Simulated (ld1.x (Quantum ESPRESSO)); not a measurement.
# How the radius of the model core shapes a PAW potential for Mg, part 2 of 2

Aim: generate and test one potential in full, then change the radius of the model core and see what happens to hardness, ghosts and transferability.

ld1.x (Quantum ESPRESSO) 7.5; first potential PBEsol, non-relativistic. The steps go on from the part before.

**6. Variant: radius of the model core (bohr) = 0.72**

Mg.in

```
 &input
   title='Mg', zed=12., rel=0, dft='PBESOL', iswitch=3,
   config='[Ne] 3s2 3p0 3d-2',
   nld=3, rlderiv=1.25, eminld=-8.0, emaxld=5.0, deld=0.04
 /
 &inputp
   pseudotype=3, lpaw=.true., tm=.true., lloc=-1, rcloc=1.10,
   nlcc=.true., new_core_ps=.true., rcore=0.72,
   which_augfun='BESSEL', rmatch_augfun=0.65,
   file_pseudopw='Mg.UPF', file_wfcaegen='ae.wfc', file_wfcncgen='nc.wfc', file_beta='beta', file_chi='chi', file_wfcusgen='us.wfc'
 /
5
2S  1  0   2.00   0.00  1.00  1.10  0.0
3S  2  0   2.00   0.00  1.00  1.10  0.0
2P  2  1   6.00   0.00  1.05  1.15  0.0
3P  3  1   0.00   0.00  1.05  1.15  0.0
3D  3  2  -2.00   0.30  0.70  1.00  0.0
 &test
   configts(1)='2s2 2p6 3s2 3p0'
 /
```

Started as:

```
$ ld1.x < Mg.in > Mg.out
```

The output, Mg.out (without the banner and most projector matrices):

```text
     Program LD1 v.7.5

     !!!!!!!!!!!!!!!!!!! WARNING !!!!!!!!!!!!!!!!!!!!!!!
     Message from routine ld1_readin:
     US requires at least two energies per channel 3D
     !!!!!!!!!!!!!!!!!!!!!!!!!!!!!!!!!!!!!!!!!!!!!!!!!!!
     [... all-electron run as in step 2 ...]


     --------------------- Generating PAW atomic setup --------------------

      Generating local potential from pseudized AE potential:
      Matching radius rcloc =   1.1000

      Local pseudo, rcloc= 1.094 Estimated cut-off energy=    20.20 Ry

      Computing core charge for nlcc:

       r > 0.72 : true rho core
      Core charge pseudized with two Bessel functions
      Integrated core pseudo-charge :   0.01
      Wfc-us  2S rcutus= 1.094  Estimated cut-off energy=    43.08 Ry
      Wfc-us  3S rcutus= 1.094  Estimated cut-off energy=    86.59 Ry
      Wfc-us  2P rcutus= 1.150  Estimated cut-off energy=    61.68 Ry
      Wfc-us  3P rcutus= 1.150  Estimated cut-off energy=   114.76 Ry
      Wfc-us  3D rcutus= 0.990  Estimated cut-off energy=   104.81 Ry

     Required augmentation: BESSEL   radius:    0.650000
     Suggested rho cutoff for augmentation: 231.09 Ry

     Estimated PAW energy = -140.225314 Ryd

     The PAW screened D coefficients
    -0.44741     0.20099     0.00000     0.00000     0.00000
     0.20099     0.00480     0.00000     0.00000     0.00000
     0.00000     0.00000    -3.87990    -0.53845     0.00000
     0.00000     0.00000    -0.53845    -0.17828     0.00000
     0.00000     0.00000     0.00000     0.00000    -0.20284

     The PAW descreened D coefficients (US)
    -0.42738    -0.53561     0.00000     0.00000     0.00000
    -0.53561    -0.34226     0.00000     0.00000     0.00000
     0.00000     0.00000     3.08928    -0.13161     0.00000
     0.00000     0.00000    -0.13161    -0.22888     0.00000
     0.00000     0.00000     0.00000     0.00000    -0.21474

     ------------------- End of pseudopotential generation -------------------

     [... all-electron run as in step 2 ...]


     Computing logarithmic derivative in   1.24778
     Computing logarithmic derivative in   1.24778
     Computing the partial wave expansion
     R is outside the sphere for l=    0 j= 0.00
     R is outside the sphere for l=    0 j= 0.00
     R is outside the sphere for l=    1 j= 0.00
     R is outside the sphere for l=    1 j= 0.00
     R is outside the sphere for l=    2 j= 0.00

     ---------------------- Testing the pseudopotential ----------------------

     Mg

     atomic number is 12.00   valence charge is 10.00
     dft = SLA  PW   PSX  PSC   lsd =0 sic =0 latt =0  beta=0.20 tr2=1.0E-14
     mesh =1129 r(mesh) = 100.99726 xmin = -7.00 dx = 0.01250

     n l     nl             e AE (Ry)        e PS (Ry)    De AE-PS (Ry)
     1 0     2S   1( 2.00)       -5.82855       -5.82855        0.00000
     2 1     2P   1( 6.00)       -3.42452       -3.42452        0.00000
     2 0     3S   1( 2.00)       -0.34342       -0.34342        0.00000
     3 1     3P   1( 0.00)       -0.09649       -0.09649        0.00000

     eps = 9.2E-16  iter =  1

     Etot =    -399.035432 Ry,    -199.517716 Ha,   -5429.153628 eV
     Etotps =  -140.225314 Ry,     -70.112657 Ha,   -1907.862587 eV

     Ekin =     130.452704 Ry,      65.226352 Ha,    1774.899464 eV
     Encl =    -337.480752 Ry,    -168.740376 Ha,   -4591.659545 eV
     Ehrt =      98.502532 Ry,      49.251266 Ha,    1340.195227 eV
     Ecxc =     -31.699799 Ry,     -15.849899 Ha,    -431.297734 eV
     (Ecc =      -0.003748 Ry,      -0.001874 Ha,      -0.050999 eV)

     ---------------------- End of pseudopotential test ----------------------
```

Wall time 2.4 s (1 thread, shared host). (Generation and the later configuration tests together.)

The new file went through the configuration test as well (its log is not shown).

Energies count from the reference configuration 2s2 2p6 3s2 3p0; the error is all-electron less pseudo.

```csv
valence configuration,charge,ΔE all-electron (eV),error AE − PS (meV)
2s2 2p6 3s1 3p0,+1,7.909,+0.1
2s2 2p6 3s0 3p0,+2,22.701,0.0
2s2 2p6 3s1.5 3p0,+0.5,3.124,+0.1
2s2 2p6 3s0 3p1,+1,12.196,0.0
2s2 2p6 3s1 3p1,0,3.459,0.0
2s2 2p5 3s2 3p0,+1,58.500,+80
2s2 2p6 3s0 3p2,0,7.092,0.0
```

With this change the loose cutoff stays at 70 Ry, the largest test error goes from +83 to +80 meV and there is no bound ghost. The cutoff and ghost tests hold the potential at its reference, so a core or compensation setting can't move them.

**7. Now with radius of the model core (bohr) = 0.92**

Mg.in: that of step 6 with these lines changed.

```diff
@@ -7,3 +7,3 @@
    pseudotype=3, lpaw=.true., tm=.true., lloc=-1, rcloc=1.10,
-   nlcc=.true., new_core_ps=.true., rcore=0.72,
+   nlcc=.true., new_core_ps=.true., rcore=0.92,
    which_augfun='BESSEL', rmatch_augfun=0.65,
```

Started as:

```
$ ld1.x < Mg.in > Mg.out
```

Output in Mg.out (without the banner and most projector matrices):

```text
     Program LD1 v.7.5

     !!!!!!!!!!!!!!!!!!! WARNING !!!!!!!!!!!!!!!!!!!!!!!
     Message from routine ld1_readin:
     US requires at least two energies per channel 3D
     !!!!!!!!!!!!!!!!!!!!!!!!!!!!!!!!!!!!!!!!!!!!!!!!!!!
     [... all-electron run as in step 2 ...]


     --------------------- Generating PAW atomic setup --------------------

      Generating local potential from pseudized AE potential:
      Matching radius rcloc =   1.1000

      Local pseudo, rcloc= 1.094 Estimated cut-off energy=    20.20 Ry

      Computing core charge for nlcc:

       r > 0.93 : true rho core
      Core charge pseudized with two Bessel functions
      Integrated core pseudo-charge :   0.00
      Wfc-us  2S rcutus= 1.094  Estimated cut-off energy=    43.08 Ry
      Wfc-us  3S rcutus= 1.094  Estimated cut-off energy=    86.59 Ry
      Wfc-us  2P rcutus= 1.150  Estimated cut-off energy=    61.68 Ry
      Wfc-us  3P rcutus= 1.150  Estimated cut-off energy=   114.76 Ry
      Wfc-us  3D rcutus= 0.990  Estimated cut-off energy=   104.81 Ry

     Required augmentation: BESSEL   radius:    0.650000
     Suggested rho cutoff for augmentation: 231.09 Ry

     Estimated PAW energy = -140.225314 Ryd

     The PAW screened D coefficients
    -0.44741     0.20099     0.00000     0.00000     0.00000
     0.20099     0.00480     0.00000     0.00000     0.00000
     0.00000     0.00000    -3.87990    -0.53845     0.00000
     0.00000     0.00000    -0.53845    -0.17828     0.00000
     0.00000     0.00000     0.00000     0.00000    -0.20284

     The PAW descreened D coefficients (US)
    -0.42662    -0.53547     0.00000     0.00000     0.00000
    -0.53547    -0.34224     0.00000     0.00000     0.00000
     0.00000     0.00000     3.09044    -0.13149     0.00000
     0.00000     0.00000    -0.13149    -0.22886     0.00000
     0.00000     0.00000     0.00000     0.00000    -0.21473

     ------------------- End of pseudopotential generation -------------------

     [... all-electron run as in step 2 ...]


     Computing logarithmic derivative in   1.24778
     Computing logarithmic derivative in   1.24778
     Computing the partial wave expansion
     R is outside the sphere for l=    0 j= 0.00
     R is outside the sphere for l=    0 j= 0.00
     R is outside the sphere for l=    1 j= 0.00
     R is outside the sphere for l=    1 j= 0.00
     R is outside the sphere for l=    2 j= 0.00

     ---------------------- Testing the pseudopotential ----------------------

     Mg

     atomic number is 12.00   valence charge is 10.00
     dft = SLA  PW   PSX  PSC   lsd =0 sic =0 latt =0  beta=0.20 tr2=1.0E-14
     mesh =1129 r(mesh) = 100.99726 xmin = -7.00 dx = 0.01250

     n l     nl             e AE (Ry)        e PS (Ry)    De AE-PS (Ry)
     1 0     2S   1( 2.00)       -5.82855       -5.82855        0.00000
     2 1     2P   1( 6.00)       -3.42452       -3.42452        0.00000
     2 0     3S   1( 2.00)       -0.34342       -0.34342        0.00000
     3 1     3P   1( 0.00)       -0.09649       -0.09649        0.00000

     eps = 2.3E-15  iter =  1

     Etot =    -399.035432 Ry,    -199.517716 Ha,   -5429.153628 eV
     Etotps =  -140.225314 Ry,     -70.112657 Ha,   -1907.862587 eV

     Ekin =     130.452704 Ry,      65.226352 Ha,    1774.899464 eV
     Encl =    -337.480752 Ry,    -168.740376 Ha,   -4591.659545 eV
     Ehrt =      98.502532 Ry,      49.251266 Ha,    1340.195227 eV
     Ecxc =     -31.699799 Ry,     -15.849899 Ha,    -431.297734 eV
     (Ecc =      -0.000068 Ry,      -0.000034 Ha,      -0.000924 eV)

     ---------------------- End of pseudopotential test ----------------------
```

It took 2.5 s on 1 thread, shared host. This counts the later configuration tests of the new file too.

The test run was repeated on this file; only its results are given.

Energies count from the reference configuration 2s2 2p6 3s2 3p0; the error is all-electron less pseudo.

| valence configuration | charge | ΔE all-electron (eV) | error AE − PS (meV) |
| --- | --- | --- | --- |
| 2s2 2p6 3s1 3p0 | +1 | 7.909 | +0.1 |
| 2s2 2p6 3s0 3p0 | +2 | 22.701 | 0.0 |
| 2s2 2p6 3s1.5 3p0 | +0.5 | 3.124 | 0.0 |
| 2s2 2p6 3s0 3p1 | +1 | 12.196 | 0.0 |
| 2s2 2p6 3s1 3p1 | 0 | 3.459 | 0.0 |
| 2s2 2p5 3s2 3p0 | +1 | 58.500 | +80 |
| 2s2 2p6 3s0 3p2 | 0 | 7.092 | 0.0 |

Compared with the first run, the loose cutoff stays at 70 Ry, the largest test error goes from +83 to +80 meV and there is no bound ghost. The cutoff and ghost tests hold the potential at its reference, so a core or compensation setting can't move them.

**8. Comparison**

What follows sums up all 2 parts.

Cutoffs, loose and tight: the cutoffs (Ry, on a coarse ladder) from which the occupation-weighted sum of valence levels, in a spherical-Bessel basis at the reference potential, stays within 10 and 1 mRy of its value at 400 Ry; empty and scattering waves don't count. The number of plane waves in a given cell goes as the cutoff to the power 3/2; it is given for the loose cutoff, relative to the first potential. Test errors are all-electron less pseudo. The phase difference is the largest within 1 Ry of zero, over the channels with partial waves.

```tsv
radius of the model core (bohr)	outcome	cutoff, loose	cutoff, tight	plane waves, relative	bound ghosts	largest test error (meV)	phase difference near zero (rad)	lowest overlap eigenvalue (Bessel basis)
0.46 (first)	generated	70 Ry	110 Ry	1.00	none	+83	0.000	0.266
0.72	generated	70 Ry	110 Ry	1.00	none	+80	0.000	0.266
0.92	generated	70 Ry	110 Ry	1.00	none	+80	0.000	0.266
```

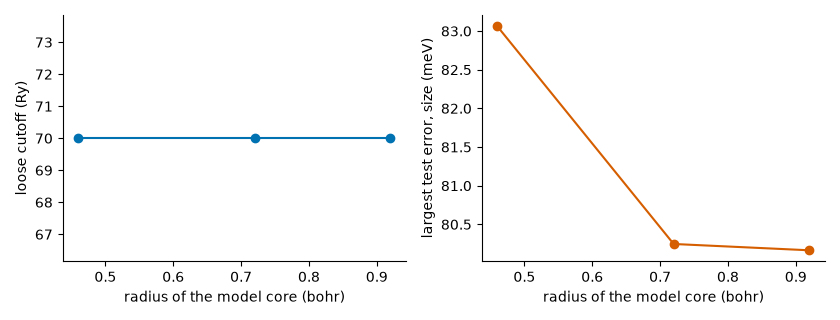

The series at a glance.

What this shows: The loose cutoff is 70 Ry at 0.46, 70 Ry at 0.72 and 70 Ry at 0.92. The largest test error is 83 meV at 0.46, 80 meV at 0.72 and 80 meV at 0.92. The cutoffs concern the waves at a fixed potential, which this setting can't move; it bears on the density and its cutoff, which were not tested.

The first potential by itself. The worst unpolarised test, 2s2 2p5 3s2 3p0, is off by 83 meV on 58.5 eV; by total energies transferability rates as fair. That test lies far up in energy; among those under 40 eV, nearer to bonding, the largest error is 0.1 meV. By its cutoff, 70 Ry for the looser tolerance, it is of middling hardness. No bound ghost shows below the valence levels.
